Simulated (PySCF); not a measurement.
# C₅H₇B: geometry relaxation

C₅H₇B, SMILES C#CC(=C)BC, computed with PBE0-D3(BJ)/def2-SVP geometry optimisation, gas phase (PySCF 2.14.0).

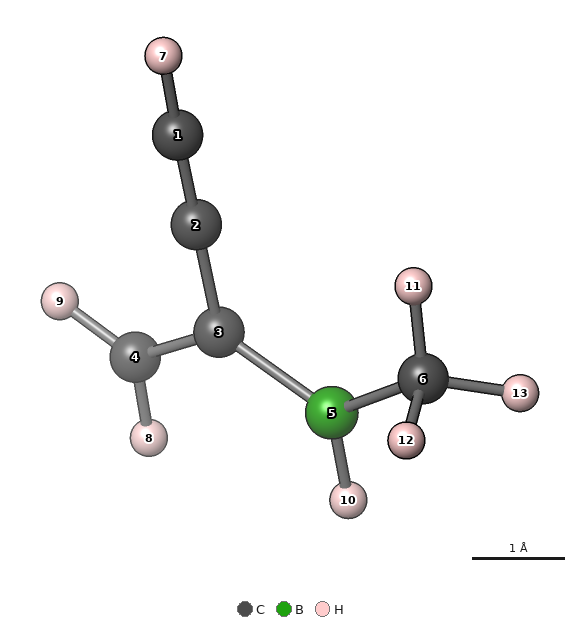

The structure as given in the input (ball-and-stick view, seen at a tilt; atoms are numbered from 1 in the order of the input). Bond lengths as drawn: B–C 1.54 to 1.58 Å, B–H 1.17 Å, C–C 1.19 to 1.42 Å and C–H 1.05 to 1.10 Å.

### The input
```
{"job": {"xc": "PBE0", "basis": "def2-SVP", "d3": "d3bj", "grid": 1, "shake": 0.01, "kind": "geom"}, "charge": 0, "multiplicity": 1}
C      1.579130     1.927430     0.128040
C      1.149190     0.818100     0.082290
C      0.628340    -0.505770     0.020730
C      1.561190    -1.517350     0.027700
B     -0.896450    -0.738340    -0.048990
C     -1.903630     0.476460    -0.066610
H      1.926600     2.936550     0.159440
H      1.210420    -2.537660    -0.016750
H      2.593630    -1.354570     0.094060
H     -1.294150    -1.835650    -0.091560
H     -1.467710     1.423350     0.222040
H     -2.278900     0.581240    -1.073320
H     -2.801810     0.309320     0.552590
```

The first line tells a small driver script what to run in PySCF; the rest is the geometry in Å.

Run as:
```bash
OMP_NUM_THREADS=1 python <driver script> task.json out
```

### What the program printed
```
step   0  E = -219.06130753  max force = 0.057702
step   1  E = -219.06777758  max force = 0.016986
step   2  E = -219.06831339  max force = 0.002596
step   3  E = -219.06849780  max force = 0.002396
step   4  E = -219.06857090  max force = 0.000764
step   5  E = -219.06859324  max force = 0.001142
step   6  E = -219.06861681  max force = 0.000357
step   7  E = -219.06863052  max force = 0.000267
optimisation converged
```

### Trajectory as extended XYZ (Å, eV, eV/Å), 8 frames, from step=0 to step=7
```
13
Properties=species:S:1:pos:R:3:forces:R:3 step=0 energy=-5960.96180
C     1.5791    1.9274    0.1280    0.7799   2.3740   0.0775
C     1.1492    0.8181    0.0823   -0.9379  -2.0061  -0.0893
C     0.6283   -0.5058    0.0207    1.7247  -0.6739  -0.0004
C     1.5612   -1.5173    0.0277   -2.9672   0.4385  -0.0601
B    -0.8964   -0.7383   -0.0490   -0.3681   1.3101   0.1433
C    -1.9036    0.4765   -0.0666    0.1357  -0.8578   0.8330
H     1.9266    2.9365    0.1594    0.1446   0.2086   0.0231
H     1.2104   -2.5377   -0.0168   -0.0995  -0.5531  -0.0386
H     2.5936   -1.3546    0.0941    1.8238   0.4076   0.0836
H    -1.2941   -1.8357   -0.0916   -0.3271  -1.1096  -0.0955
H    -1.4677    1.4233    0.2220    0.3501   0.5442   0.0998
H    -2.2789    0.5812   -1.0733   -0.3085   0.0702  -0.9408
H    -2.8018    0.3093    0.5526    0.0493  -0.1527  -0.0356
13
Properties=species:S:1:pos:R:3:forces:R:3 step=1 energy=-5961.13786
C     1.6851    1.9573    0.1232   -0.0813  -0.0972  -0.0696
C     1.2375    0.8284    0.0843    0.0899   0.1092   0.0376
C     0.6673   -0.4807    0.0714   -0.4621   0.0319   0.1027
C     1.4177   -1.5648    0.3629    0.8735   0.0437  -0.2002
B    -0.8756   -0.6727   -0.1570    0.0665  -0.1551   0.0562
C    -1.8976    0.4915   -0.2790   -0.0576   0.2322  -0.1139
H     2.0813    2.9535    0.1481    0.0363   0.0607   0.0023
H     0.9955   -2.5717    0.3658   -0.0906  -0.0003   0.0191
H     2.5082   -1.4620    0.5446   -0.4993  -0.1476   0.0766
H    -1.2602   -1.8264   -0.2212    0.0394   0.0603  -0.0163
H    -1.4945    1.4779   -0.0008   -0.0125  -0.0283  -0.0181
H    -2.2350    0.5609   -1.3358    0.0879  -0.0730   0.1074
H    -2.8188    0.2931    0.2926    0.0100  -0.0364   0.0161
13
Properties=species:S:1:pos:R:3:forces:R:3 step=2 energy=-5961.15244
C     1.6486    1.9727    0.1159   -0.0199   0.0229  -0.0529
C     1.2191    0.8368    0.0987    0.0408  -0.0122   0.1154
C     0.6652   -0.4815    0.0948    0.0618   0.0008  -0.0200
C     1.4346   -1.5695    0.3393   -0.1060   0.0355  -0.0197
B    -0.8709   -0.6869   -0.1343    0.0549   0.0722  -0.0200
C    -1.8725    0.4961   -0.2721   -0.0843   0.0333   0.0167
H     2.0324    2.9761    0.1220    0.0067  -0.0108   0.0022
H     0.9552   -2.5511    0.3097    0.1335  -0.0923   0.0534
H     2.5050   -1.5108    0.5757   -0.1089  -0.0115  -0.0601
H    -1.2551   -1.8374   -0.2078    0.0065   0.0260  -0.0008
H    -1.4596    1.4792   -0.0010    0.0026  -0.0277  -0.0039
H    -2.1889    0.5500   -1.3323    0.0200  -0.0385  -0.0050
H    -2.8022    0.3107    0.2904   -0.0075   0.0024  -0.0051
13
Properties=species:S:1:pos:R:3:forces:R:3 step=3 energy=-5961.15746
C     1.6756    1.9686    0.1255   -0.0098   0.0408  -0.0408
C     1.2347    0.8371    0.1161    0.0123  -0.0396   0.0920
C     0.6646   -0.4752    0.1076    0.0349  -0.0446  -0.0470
C     1.4317   -1.5713    0.3288   -0.1232   0.0810   0.0423
B    -0.8719   -0.6650   -0.1231   -0.0324  -0.0480  -0.0277
C    -1.8974    0.4971   -0.2756    0.0506   0.0203   0.0582
H     2.0722    2.9674    0.1251   -0.0023  -0.0226   0.0065
H     0.9882   -2.5708    0.3101   -0.0376   0.0295  -0.0106
H     2.4977   -1.5016    0.5558    0.1145   0.0128  -0.0321
H    -1.2482   -1.8164   -0.1989   -0.0202  -0.0216   0.0022
H    -1.5065    1.4909   -0.0138   -0.0022   0.0100  -0.0006
H    -2.2018    0.5265   -1.3393    0.0031  -0.0198  -0.0364
H    -2.8280    0.2971    0.2805    0.0123   0.0019  -0.0061
13
Properties=species:S:1:pos:R:3:forces:R:3 step=4 energy=-5961.15945
C     1.6591    1.9678    0.1300   -0.0163   0.0046  -0.0302
C     1.2238    0.8340    0.1233    0.0044   0.0006   0.0335
C     0.6581   -0.4797    0.1109    0.0023  -0.0371   0.0007
C     1.4310   -1.5697    0.3294    0.0178  -0.0094  -0.0144
B    -0.8778   -0.6763   -0.1184    0.0012   0.0371   0.0060
C    -1.8847    0.5001   -0.2762   -0.0164  -0.0083   0.0133
H     2.0521    2.9675    0.1285    0.0058  -0.0023   0.0092
H     0.9921   -2.5711    0.3164   -0.0293   0.0177  -0.0113
H     2.5041   -1.4942    0.5286    0.0393   0.0004   0.0109
H    -1.2625   -1.8258   -0.1903   -0.0019   0.0031   0.0068
H    -1.4797    1.4898   -0.0202    0.0015  -0.0047  -0.0020
H    -2.1855    0.5249   -1.3418   -0.0035  -0.0064  -0.0150
H    -2.8191    0.3170    0.2787   -0.0048   0.0046  -0.0076
13
Properties=species:S:1:pos:R:3:forces:R:3 step=5 energy=-5961.16006
C     1.6628    1.9704    0.1372   -0.0149  -0.0054  -0.0184
C     1.2286    0.8361    0.1334    0.0057   0.0155   0.0102
C     0.6623   -0.4772    0.1179   -0.0078   0.0587   0.0142
C     1.4341   -1.5693    0.3253    0.0008  -0.0537  -0.0415
B    -0.8752   -0.6702   -0.1083   -0.0069  -0.0132   0.0086
C    -1.8889    0.4982   -0.2796    0.0168   0.0072  -0.0084
H     2.0568    2.9694    0.1360    0.0065   0.0060   0.0082
H     0.9786   -2.5630    0.3053    0.0267  -0.0171   0.0076
H     2.5117   -1.5055    0.5120   -0.0256   0.0040   0.0122
H    -1.2591   -1.8207   -0.1713   -0.0011  -0.0031   0.0076
H    -1.4899    1.4933   -0.0362   -0.0022   0.0031  -0.0022
H    -2.1868    0.5057   -1.3470    0.0024  -0.0011   0.0038
H    -2.8241    0.3171    0.2745   -0.0004  -0.0009  -0.0019
13
Properties=species:S:1:pos:R:3:forces:R:3 step=6 energy=-5961.16070
C     1.6536    1.9732    0.1419   -0.0064   0.0003  -0.0067
C     1.2247    0.8369    0.1413    0.0152  -0.0184   0.0096
C     0.6622   -0.4783    0.1244   -0.0131   0.0161   0.0016
C     1.4348   -1.5733    0.3170    0.0098  -0.0008  -0.0120
B    -0.8760   -0.6708   -0.0973   -0.0049   0.0013  -0.0043
C    -1.8839    0.5004   -0.2821    0.0044  -0.0063  -0.0105
H     2.0451    2.9734    0.1411    0.0020   0.0025   0.0052
H     0.9822   -2.5683    0.2927    0.0096  -0.0026   0.0072
H     2.5127   -1.5098    0.5010   -0.0120   0.0020  -0.0033
H    -1.2635   -1.8205   -0.1511   -0.0003  -0.0004   0.0091
H    -1.4811    1.4968   -0.0509   -0.0016   0.0016   0.0001
H    -2.1787    0.4945   -1.3505    0.0005   0.0035   0.0050
H    -2.8213    0.3301    0.2714   -0.0031   0.0012  -0.0009
13
Properties=species:S:1:pos:R:3:forces:R:3 step=7 energy=-5961.16107
C     1.6526    1.9715    0.1504    0.0030   0.0050   0.0068
C     1.2241    0.8351    0.1502   -0.0092   0.0075  -0.0104
C     0.6590   -0.4788    0.1299    0.0138  -0.0096   0.0041
C     1.4374   -1.5726    0.3074   -0.0102  -0.0033   0.0090
B    -0.8804   -0.6704   -0.0859    0.0061   0.0045  -0.0049
C    -1.8843    0.5014   -0.2870    0.0011  -0.0120  -0.0096
H     2.0458    2.9711    0.1533   -0.0010  -0.0032   0.0016
H     0.9915   -2.5706    0.2843   -0.0060   0.0003   0.0002
H     2.5161   -1.5044    0.4820    0.0041   0.0022  -0.0092
H    -1.2711   -1.8197   -0.1258    0.0017   0.0005   0.0081
H    -1.4792    1.5001   -0.0706    0.0001   0.0006   0.0027
H    -2.1769    0.4793   -1.3558   -0.0017   0.0066   0.0015
H    -2.8237    0.3423    0.2666   -0.0017   0.0010   0.0001
```

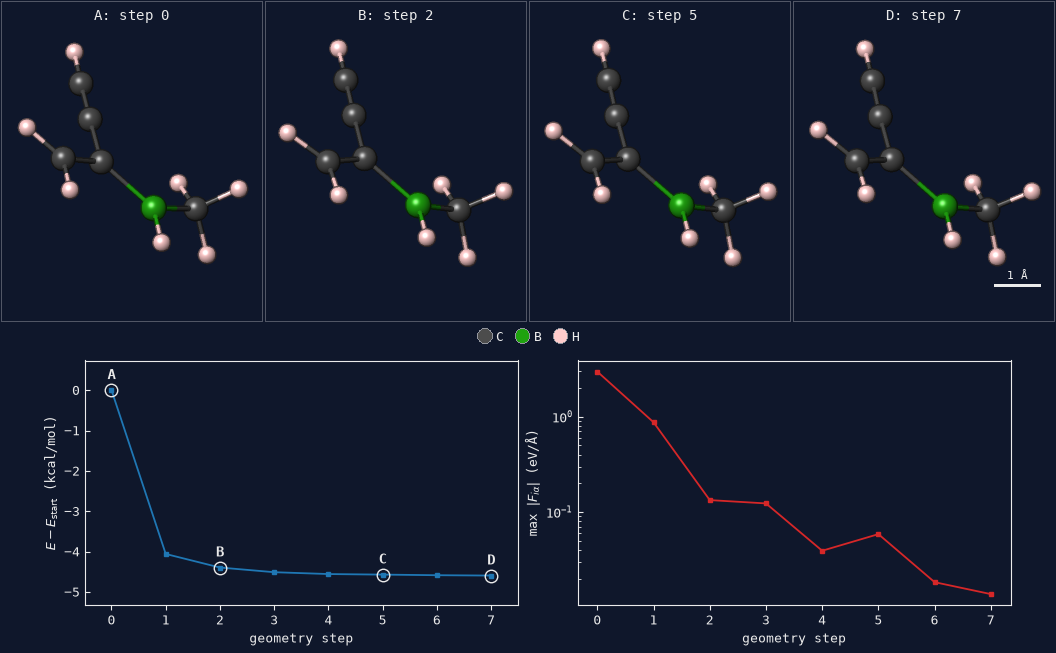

Frames of the relaxation (ball-and-stick view, seen at a tilt) above the curves, on which the letters mark them (steps are counted from 0).

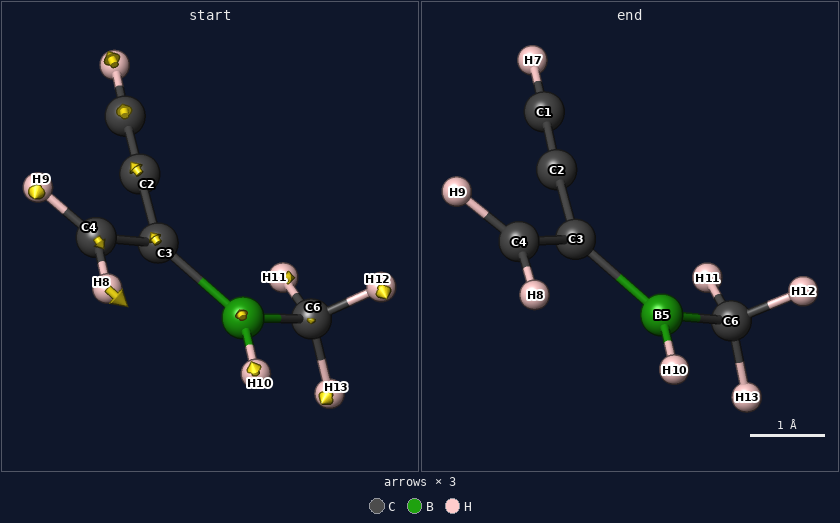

Before (left) and after (right) the relaxation, at one scale (ball-and-stick view, seen at a tilt). The yellow arrows give the displacements, magnified 3 times. After 7 geometry steps the energy has fallen by 4.60 kcal/mol. The largest force component goes from 3 to 0.014 eV/Å. The largest move after the best rigid fit is that of H8, 0.13 Å. Largest moves by element: H 0.13 Å, C 0.09 Å, B 0.06 Å. Among the contacts that change: C4–H9 1.047 → 1.095 Å, B5–H10 1.168 → 1.215 Å, C6–H12 1.079 → 1.108 Å, C1–C2 1.191 → 1.215 Å. Among the angles that change: C2–C3–C4 115.8° → 120.9°, C4–C3–B5 124.0° → 119.0°, C3–B5–C6 121.0° → 124.0°. (Atoms are counted from 1 in the order of the input.)

### Summary

```json
{"quantity": "outcome", "value": "converged"}
{"quantity": "total energy", "value": "−219.068631 hartree"}
{"quantity": "dipole moment", "value": "0.31 D"}
{"quantity": "point group", "value": "C1"}
{"quantity": "hardware", "value": "1 CPU thread, shared host"}
{"quantity": "wall time", "value": "43 s"}
{"quantity": "peak memory", "value": "0.51 GiB"}
```

Hardware used: one thread of Arm Neoverse V1. The machine was shared with other jobs.
